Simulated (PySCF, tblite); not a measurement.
# C₅H₁₃GeN: geometry, infrared bands and NMR shifts

Wanted: the infrared bands and NMR shifts of C₅H₁₃GeN (`C=[CH][GeH2][CH2]CCN`), by calculation.

Computed with tblite 0.8.0 and PySCF 2.14.0, with density-fitted response routines of our own, on a single molecule in the gas phase. Atoms count from 0, in the outputs and in this text.

**1. The starting structure**

20 atoms, charge 0, multiplicity 1; geometry from: force field or distance geometry start.

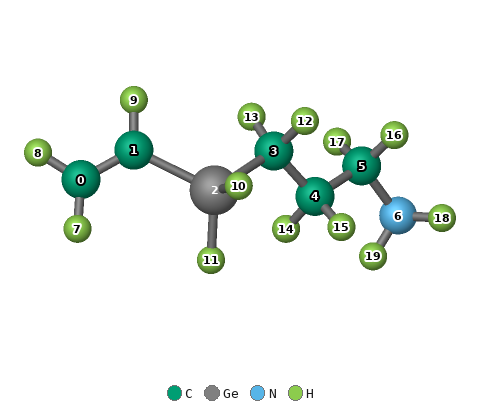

The starting geometry (carbon teal, germanium grey, nitrogen blue, hydrogen green), atoms numbered.

**2. Geometry optimisation with GFN2-xTB**

Job settings and geometry (Å):

```
{"job": {"kind": "relax", "xc": "GFN2-xTB", "basis": "xTB"}, "charge": 0, "multiplicity": 1}
C     -3.977700     0.330800    -1.116000
C     -3.055600     0.168700    -0.195300
Ge    -1.401000    -0.780300    -0.489300
C      0.046300    -0.086100     0.587300
C      1.343600    -0.053400    -0.132400
C      2.478600     0.481500     0.708100
N      3.676900     0.472800    -0.122300
H     -3.894800    -0.042000    -2.123900
H     -4.878600     0.878000    -0.847300
H     -3.211200     0.571900     0.808700
H     -1.652800    -2.265400    -0.116200
H     -0.957500    -0.749400    -1.964200
H      0.163200    -0.812400     1.455800
H     -0.217700     0.868200     1.082600
H      1.262100     0.614600    -1.033000
H      1.659900    -1.040500    -0.526000
H      2.679900    -0.148900     1.593000
H      2.290400     1.540600     0.971700
H      4.282500    -0.336700     0.149000
H      3.358400     0.398700    -1.102900
```

Started as:

```sh
OMP_NUM_THREADS=1 python probes_run.py task.json out
```

This one command runs all jobs of the session in turn.

Standard output:

```text
step      E/eV     max force
  0    -601.14546    2.330
  1    -601.30121    0.727
  2    -601.34937    0.611
  3    -601.39085    0.610
  4    -601.42418    0.462
  5    -601.43993    0.359
  6    -601.45526    0.344
  7    -601.46649    0.312
  8    -601.47665    0.295
  9    -601.48569    0.262
 10    -601.49519    0.248
 11    -601.50363    0.255
 12    -601.51006    0.208
 13    -601.51473    0.163
 14    -601.51831    0.162
 15    -601.52193    0.146
 16    -601.52677    0.195
 17    -601.53298    0.231
 18    -601.53948    0.181
 19    -601.54534    0.153
 20    -601.55131    0.179
 21    -601.55893    0.288
 22    -601.56706    0.270
 23    -601.57227    0.430
 24    -601.57487    0.443
 25    -601.58085    0.165
 26    -601.58417    0.105
 27    -601.59025    0.095
 28    -601.59367    0.143
 29    -601.59590    0.108
 30    -601.59742    0.092
 31    -601.59900    0.098
 32    -601.59989    0.084
 33    -601.60081    0.066
 34    -601.60176    0.078
 35    -601.60275    0.083
 36    -601.60344    0.062
 37    -601.60382    0.044
 38    -601.60411    0.050
 39    -601.60442    0.046
 40    -601.60486    0.055
 41    -601.60526    0.067
 42    -601.60576    0.062
 43    -601.60632    0.067
 44    -601.60690    0.060
 45    -601.60745    0.060
 46    -601.60801    0.071
 47    -601.60864    0.073
 48    -601.60941    0.067
 49    -601.61032    0.069
 50    -601.61129    0.084
 51    -601.61227    0.082
 52    -601.61322    0.083
 53    -601.61419    0.077
 54    -601.61525    0.075
 55    -601.61633    0.091
 56    -601.61725    0.071
 57    -601.61787    0.054
 58    -601.61830    0.049
 59    -601.61876    0.054
 60    -601.61931    0.057
 61    -601.61986    0.052
 62    -601.62036    0.054
 63    -601.62088    0.074
 64    -601.62138    0.074
 65    -601.62211    0.095
 66    -601.62291    0.075
 67    -601.62352    0.051
 68    -601.62399    0.058
 69    -601.62472    0.113
 70    -601.62548    0.107
 71    -601.62616    0.071
 72    -601.62661    0.066
 73    -601.62698    0.063
 74    -601.62731    0.056
 75    -601.62765    0.048
 76    -601.62801    0.039
 77    -601.62832    0.034
 78    -601.62855    0.032
 79    -601.62870    0.024
 80    -601.62884    0.030
 81    -601.62900    0.041
 82    -601.62916    0.044
 83    -601.62933    0.036
 84    -601.62952    0.042
 85    -601.62982    0.041
 86    -601.63025    0.061
 87    -601.63075    0.062
 88    -601.63116    0.041
 89    -601.63146    0.047
 90    -601.63174    0.038
 91    -601.63216    0.062
 92    -601.63272    0.060
 93    -601.63326    0.041
 94    -601.63354    0.048
 95    -601.63405    0.056
 96    -601.63456    0.055
 97    -601.63511    0.049
 98    -601.63553    0.046
 99    -601.63590    0.046
100    -601.63640    0.048
101    -601.63711    0.075
102    -601.63818    0.077
103    -601.63920    0.072
104    -601.64004    0.057
105    -601.64059    0.071
106    -601.64130    0.089
107    -601.64181    0.055
108    -601.64221    0.052
109    -601.64249    0.060
110    -601.64274    0.032
111    -601.64298    0.029
112    -601.64315    0.031
113    -601.64334    0.040
114    -601.64356    0.039
115    -601.64389    0.050
116    -601.64428    0.058
117    -601.64459    0.046
118    -601.64481    0.057
119    -601.64511    0.039
120    -601.64533    0.028
121    -601.64552    0.031
122    -601.64576    0.032
123    -601.64603    0.029
124    -601.64618    0.025
125    -601.64631    0.026
126    -601.64645    0.028
127    -601.64660    0.028
128    -601.64672    0.027
129    -601.64681    0.026
130    -601.64689    0.024
131    -601.64699    0.022
132    -601.64712    0.028
133    -601.64727    0.034
134    -601.64743    0.037
135    -601.64762    0.029
136    -601.64783    0.031
137    -601.64799    0.028
138    -601.64810    0.021
139    -601.64820    0.023
140    -601.64831    0.020
141    -601.64845    0.024
142    -601.64857    0.022
143    -601.64870    0.023
144    -601.64886    0.032
145    -601.64910    0.039
146    -601.64940    0.042
147    -601.64966    0.037
148    -601.64987    0.040
149    -601.65007    0.037
150    -601.65033    0.033
151    -601.65065    0.037
152    -601.65100    0.039
153    -601.65127    0.032
154    -601.65151    0.038
155    -601.65168    0.039
156    -601.65185    0.028
157    -601.65197    0.030
158    -601.65209    0.025
159    -601.65217    0.029
160    -601.65225    0.023
161    -601.65231    0.015
162    -601.65236    0.018
163    -601.65241    0.017
164    -601.65245    0.021
165    -601.65250    0.018
166    -601.65254    0.020
167    -601.65259    0.015
168    -601.65263    0.014
169    -601.65267    0.012
170    -601.65270    0.010
171    -601.65272    0.011
172    -601.65273    0.012
173    -601.65274    0.008
```

Step by step: (not every step is listed)

```tsv
step	energy from step 0 (eV)	largest force (eV/Å)
0	0.0000	2.3304
1	-0.1558	0.7270
2	-0.2039	0.6112
3	-0.2454	0.6100
4	-0.2787	0.4623
5	-0.2945	0.3589
6	-0.3098	0.3438
7	-0.3210	0.3117
8	-0.3312	0.2951
24	-0.4294	0.4428
40	-0.4594	0.0552
56	-0.4718	0.0713
72	-0.4812	0.0656
88	-0.4857	0.0413
104	-0.4946	0.0574
120	-0.4999	0.0281
136	-0.5024	0.0309
152	-0.5055	0.0392
168	-0.5072	0.0136
169	-0.5072	0.0117
170	-0.5072	0.0102
171	-0.5073	0.0107
172	-0.5073	0.0117
173	-0.5073	0.0081
```

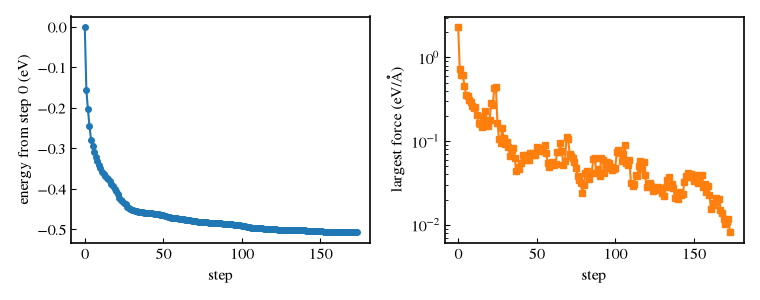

Energy and force, step by step.

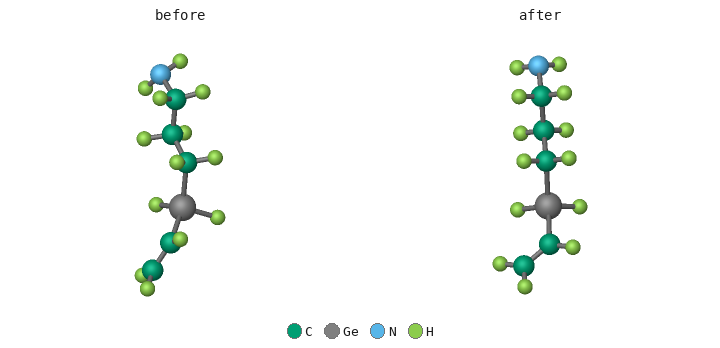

The geometry before (left) and after (right).

Close pairs (by a distance rule), those that changed most:

```tsv
bond	before (Å)	after (Å)	change (Å)
Ge2–C3	1.933	1.984	+0.051
C3–H12	1.138	1.092	-0.046
Ge2–H10	1.552	1.508	-0.044
C3–C4	1.484	1.522	+0.038
Ge2–H11	1.540	1.506	-0.034
N6–H18	1.047	1.015	-0.032
C4–H14	1.124	1.095	-0.030
C4–C5	1.510	1.535	+0.025
```

The end geometry stands in the next job.

**3. Vibrational analysis with GFN2-xTB**

Job settings and geometry (Å):

```
{"job": {"kind": "ir", "xc": "GFN2-xTB", "basis": "xTB"}, "charge": 0, "multiplicity": 1}
C     -4.023235     0.479146    -0.800279
C     -3.192776    -0.259239    -0.083082
Ge    -1.414229    -0.800772    -0.677722
C      0.010204     0.147226     0.325953
C      1.410966    -0.209022    -0.150953
C      2.492420     0.555352     0.626023
N      3.855106     0.277437     0.210738
H     -3.761420     0.810374    -1.793354
H     -4.994600     0.784279    -0.439767
H     -3.490374    -0.572531     0.910242
H     -1.246222    -2.288986    -0.501208
H     -1.277397    -0.531905    -2.153362
H     -0.085301    -0.085361     1.388606
H     -0.147523     1.223171     0.225347
H      1.503636     0.023941    -1.216520
H      1.576585    -1.284685    -0.034202
H      2.417397     0.312723     1.690249
H      2.327594     1.631254     0.514263
H      4.058391    -0.711531     0.316434
H      3.975630     0.509808    -0.770139
```

Standard output:

```text
mode    cm-1     km/mol
  1      31.1      0.07
  2      44.1      0.51
  3      79.1      2.39
  4      85.9      2.66
  5     116.6      1.17
  6     161.5      1.16
  7     240.6      0.65
  8     260.3      4.06
  9     312.1     44.42
 10     398.7     17.77
 11     412.0     30.55
 12     480.6     24.38
 13     550.3     30.92
 14     624.6     31.62
 15     640.4     95.84
 16     690.1    273.25
 17     738.9     38.12
 18     812.0      1.98
 19     836.7    188.05
 20     914.2     23.02
 21     940.6    138.99
 22     945.4     16.23
 23     994.5      9.71
 24    1026.4     16.29
 25    1034.5      6.27
 26    1047.9    120.45
 27    1075.4     15.88
 28    1115.6      6.08
 29    1202.1      8.89
 30    1233.6      3.91
 31    1253.1      4.95
 32    1277.9      0.01
 33    1303.1     16.19
 34    1320.4      0.51
 35    1351.4      7.16
 36    1404.6      1.39
 37    1464.7      0.08
 38    1485.9      0.06
 39    1490.3      0.22
 40    1577.2     27.96
 41    1657.6      5.20
 42    1927.7    299.72
 43    1992.0    509.24
 44    2930.6     11.43
 45    2946.1     14.56
 46    2949.0     20.35
 47    2954.1    133.59
 48    2959.5      4.65
 49    2964.2     95.24
 50    3019.8     45.11
 51    3063.7     39.62
 52    3087.8     49.62
 53    3379.2     12.05
 54    3408.4     11.41
```

The strongest bands and the atoms that carry them (share of the mass-weighted mode):

```tsv
cm⁻¹	km/mol	atoms
640	95.8	C3 48 %, Ge2 12 %, H13 10 %, H10 10 %
690	273.2	H10 41 %, H11 40 %
837	188.1	H11 49 %, H10 48 %
941	139.0	H19 26 %, N6 25 %, H18 25 %, C4 11 %
1048	120.5	C5 34 %, C4 31 %
1928	299.7	H10 59 %, H11 40 %
1992	509.2	H11 59 %, H10 39 %
2954	133.6	H16 32 %, H17 32 %
```

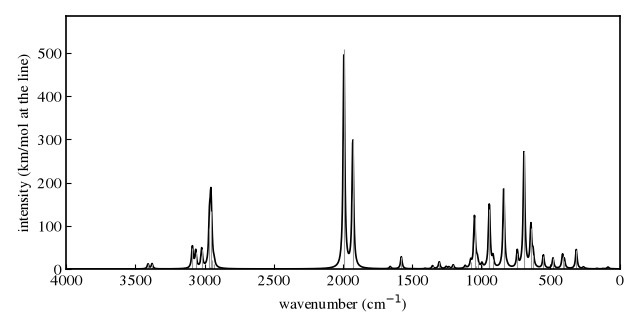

The infrared spectrum from these modes, unscaled. Lines are broadened to a width of 14 cm⁻¹ (Lorentzian).

**4. Nuclear shieldings: PBE0/pcSseg-1**

Same as in step 3 but for these lines:

```diff
@@ -1,2 +1,2 @@
-{"job": {"kind": "ir", "xc": "GFN2-xTB", "basis": "xTB"}, "charge": 0, "multiplicity": 1}
+{"job": {"kind": "nmr", "xc": "PBE0", "basis": "pcSseg-1"}, "charge": 0, "multiplicity": 1}
 C     -4.023235     0.479146    -0.800279
```

With the program's defaults for keys left out, this is: GIAO PBE0/pcSseg-1 NMR shielding, non-relativistic, gas phase.

Standard output:

```text
coarse grid: 70576 points
cycle   1  E = -2329.1571306360  dE = -1.744e-01  |g| = 9.558e-01  |ddm| = 3.922e+00
cycle   2  E = -2329.1235481823  dE =  3.358e-02  |g| = 9.978e-01  |ddm| = 1.160e+00
cycle   3  E = -2329.2517951149  dE = -1.282e-01  |g| = 8.504e-02  |ddm| = 7.034e-01
cycle   4  E = -2329.2530637917  dE = -1.269e-03  |g| = 1.937e-02  |ddm| = 8.393e-02
cycle   5  E = -2329.2531490764  dE = -8.528e-05  |g| = 6.121e-03  |ddm| = 2.102e-02
cycle   6  E = -2329.2531580785  dE = -9.002e-06  |g| = 1.301e-03  |ddm| = 6.478e-03
final grid: 149912 points
cycle   7  E = -2329.2531431040  dE =  4.757e-07  |g| = 1.956e-03  |ddm| = 3.508e-03
cycle   8  E = -2329.2531413331  dE =  1.771e-06  |g| = 3.299e-03  |ddm| = 4.266e-03
cycle   9  E = -2329.2531440912  dE = -2.758e-06  |g| = 2.332e-04  |ddm| = 2.554e-03
cycle  10  E = -2329.2531441045  dE = -1.335e-08  |g| = 4.765e-05  |ddm| = 2.325e-04
cycle  11  E = -2329.2531441049  dE = -4.006e-10  |g| = 4.180e-06  |ddm| = 3.985e-05
converged SCF energy = -2329.2531441049

GIAO shielding tensors (ppm)
atom      isotropic    diamagn.    paramagn.     s11        s22        s33       span
  0 C       45.789     252.990    -207.201    -78.003     56.009    159.362    237.365
  1 C       44.091     260.592    -216.501    -74.173     32.334    174.112    248.286
  2 Ge    1457.236    2757.183   -1299.947   1366.568   1443.532   1561.609    195.041
  3 C      172.278     253.993     -81.715    157.543    168.252    191.039     33.496
  4 C      147.404     250.516    -103.112    125.453    141.766    174.993     49.540
  5 C      133.793     245.796    -112.003    103.450    134.763    163.166     59.716
  6 N      223.079     314.923     -91.844    197.628    224.613    246.997     49.369
  7 H       25.582      31.747      -6.165     21.497     24.286     30.964      9.467
  8 H       25.299      26.962      -1.664     21.949     24.432     29.515      7.566
  9 H       25.148      31.446      -6.298     22.746     23.957     28.740      5.994
 10 H       27.549      30.807      -3.258     21.156     23.053     38.437     17.281
 11 H       27.792      31.873      -4.081     21.444     23.707     38.225     16.780
 12 H       30.817      34.531      -3.714     25.239     30.981     36.230     10.991
 13 H       30.954      34.860      -3.906     25.423     31.280     36.160     10.737
 14 H       30.465      34.516      -4.051     25.579     31.878     33.937      8.358
 15 H       30.439      34.269      -3.829     25.762     31.613     33.943      8.181
 16 H       28.976      30.506      -1.530     23.568     30.574     32.785      9.217
 17 H       28.997      30.656      -1.659     23.608     30.679     32.705      9.098
 18 H       31.128      30.355       0.773     24.885     28.959     39.540     14.655
 19 H       31.134      30.579       0.555     24.856     29.019     39.528     14.672
```

Run time: 70 s. Hardware: 1 thread of Arm Neoverse N1, shared host; peak memory 1 GiB.

The references, computed at this level on geometries of the same kind, shield at (ppm): 1H TMS 31.72, 13C TMS 186.9, 15N NH3 267.7, 73Ge GeMe4 1331. Their shielding less the atom's gives the shift. The references are single molecules in the gas phase, so shifts against H2O, NH3, PH3, H3PO4 or CFCl3 are not on the usual liquid scales and can be off by tens of ppm. Atoms listed in one row are averaged.

```tsv
atoms	environment	σ (ppm)	δ (ppm)
C1	alkene CH	44.1	142.8
C0	terminal =CH2 carbon	45.8	141.1
C5	sp3 CH2 bonded to N	133.8	53.1
C4	sp3 CH2	147.4	39.5
C3	sp3 CH2 bonded to Ge	172.3	14.6
H9	hydrogen on an alkene CH	25.15	6.57
H8	hydrogen on a terminal =CH2 carbon	25.30	6.42
H7	hydrogen on a terminal =CH2 carbon	25.58	6.13
H10, H11	hydrogen on a germanium bonded to 2 C	27.67	4.05
H16, H17	hydrogen on an sp3 CH2 bonded to N	28.99	2.73
H14, H15	hydrogen on an sp3 CH2	30.45	1.26
H12, H13	hydrogen on an sp3 CH2 bonded to Ge	30.89	0.83
H18, H19	hydrogen on an amine nitrogen	31.13	0.59
Ge2	germanium bonded to 2 C, 2 H	1457	-126
N6	amine nitrogen	223.1	44.6
```

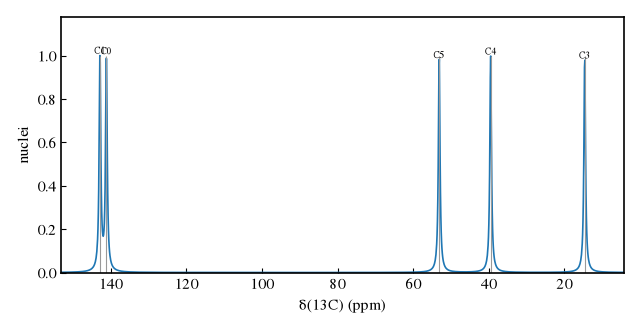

13C lines at the computed shifts, without couplings. Lines are broadened to a width of 0.51 ppm (Lorentzian).

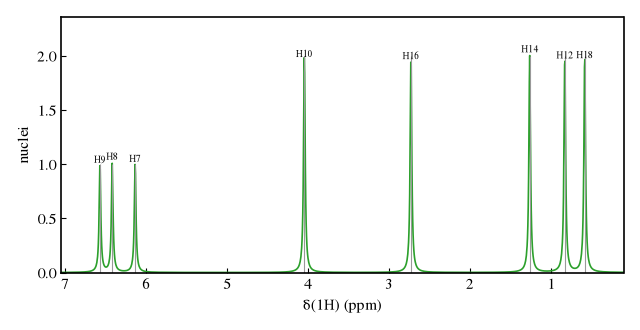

1H lines at the computed shifts, without couplings. Lines are broadened to a width of 0.02 ppm (Lorentzian).

The run also stored atomic charges by several schemes (e):

```tsv
atoms	Mulliken	IAO	Hirshfeld	ESP fit
C0	-0.13	-0.28	-0.09	-0.35
C1	-0.50	-0.38	-0.13	-0.30
Ge2	0.53	0.63	0.34	0.45
C3	-0.51	-0.50	-0.15	-0.15
C4	-0.27	-0.26	-0.08	0.03
C5	-0.03	-0.14	-0.03	0.41
N6	-0.45	-0.57	-0.24	-1.00
```

IAO charges:

C0 -0.28; C1 -0.38; Ge2 0.63; C3 -0.50; C4 -0.26; C5 -0.14; N6 -0.57; H7 0.14; H8 0.15; H9 0.15; H10 -0.10; H11 -0.10; H12 0.14; H13 0.14; H14 0.12; H15 0.12; H16 0.13; H17 0.13; H18 0.24; H19 0.24

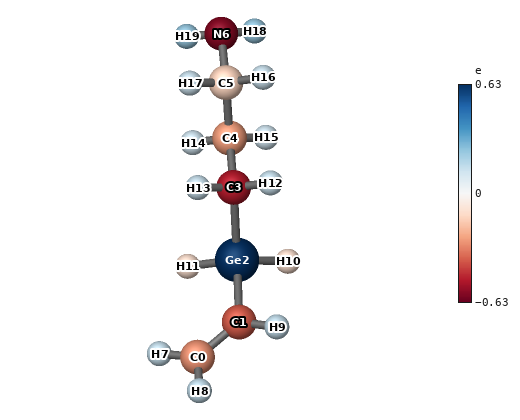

IAO charges, as colours on the atoms.

Mayer bond orders: C0–C1 1.96, C1–Ge2 0.90, Ge2–C3 0.93, C3–C4 1.01, C4–C5 1.02, C5–N6 1.03.

**5. Outcome**

| quantity | value |
| --- | --- |
| strongest single infrared mode (GFN2-xTB) | 1992 cm⁻¹, 509 km/mol |
| zero-point energy (GFN2-xTB) | 103.2 kcal/mol |
| 13C shifts against TMS (PBE0/pcSseg-1) | 142.8, 141.1, 53.1, 39.5, 14.6 ppm |
| 1H shifts against TMS (PBE0/pcSseg-1, means over atoms taken as alike) | 6.57, 6.42, 6.13, 4.05, 2.73, 1.26, 0.83, 0.59 ppm |
| 73Ge shifts against GeMe4 (PBE0/pcSseg-1) | -126 ppm |
| 15N shifts against NH3 (PBE0/pcSseg-1) | 44.6 ppm |

In words: Over 173 steps the energy fell by 0.507 eV; of the close pairs, Ge2–C3 changed most, 1.933 to 1.984 Å. All 54 modes are real, so the xTB geometry is a minimum. The strongest single mode, at 1992 cm⁻¹, moves mainly H11 and H10. Unscaled tight-binding wavenumbers are off by several per cent, some by more. Its intensities can rank the bands wrongly. The most deshielded carbon is C1 (alkene CH), at 142.8 ppm: an sp2 carbon of a C=C bond. The most deshielded hydrogen is H9 (hydrogen on an alkene CH), at 6.57 ppm: a vinylic proton, deshielded by the sp2 carbon and the C=C anisotropy. Spin-orbit coupling is left out, which matters for shieldings and couplings at and beside the heavy atoms.
